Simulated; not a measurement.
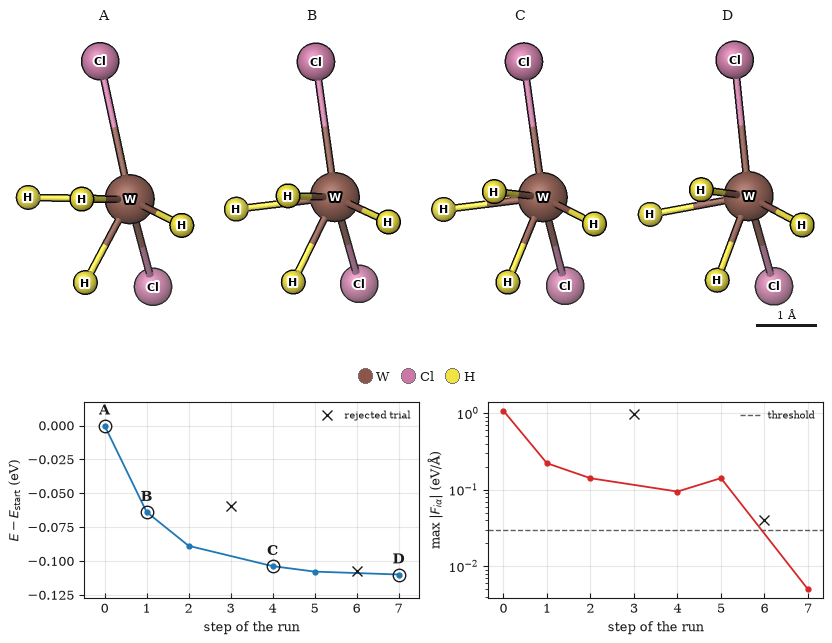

Frames of a relaxation of WH$_{4}$Cl$_{2}$, marked on the history of the run. A ball-and-stick model, seen from a free direction.

The run was meant to prepare an end point of a later path (reaction) calculation, from a guessed geometry; whether the relaxed structure still is that end point isn't judged here.

Method: RKS PBE-D4/def2-SVP. (no spin polarisation; force threshold 0.03 eV/Å; at most 50 steps)

Q: Describe the path.

A: An H atom moves most after the best rigid fit: 0.31 Å. By element the largest moves are H 0.31 Å, Cl 0.24 Å, W 0.11 Å. Among the contacts that change: Cl–W 2.357 → 2.292 Å, H–W 1.697 → 1.669 Å, Cl–W 2.285 → 2.292 Å, H–W 1.672 → 1.678 Å. Bond angles that change, for instance: Cl–W–H 77.1° → 94.6°, H–W–H 74.8° → 64.3°, H–W–Cl 103.0° → 94.5°. The energy falls by 0.110 eV in 5 accepted moves (7 points after the start). Largest force component: 1.1 eV/Å at the start, 0.005 eV/Å at the end. The line search rejected the trial steps at points 3, 6 of the run, counted from 0. From step 0 to 1: an H atom moves most (0.19 Å), energy −0.064 eV. From step 1 to 4: an H atom moves most (0.15 Å), energy −0.040 eV. From step 4 to 7: an H atom moves most (0.09 Å), energy −0.006 eV.

The PBE-D4/def2-SVP relaxation behind this (7 atoms in its input) took 31 s (wall time) on one thread of Arm Neoverse V1, with a peak memory of 0.12 GiB. The command was `dft run input.yaml --threads 1 --pin off --max-ram 2048MiB --backend cpu --events-out ev --progress --plain --runs-dir out`. The host was shared, so the time is rough. The program was a development build.
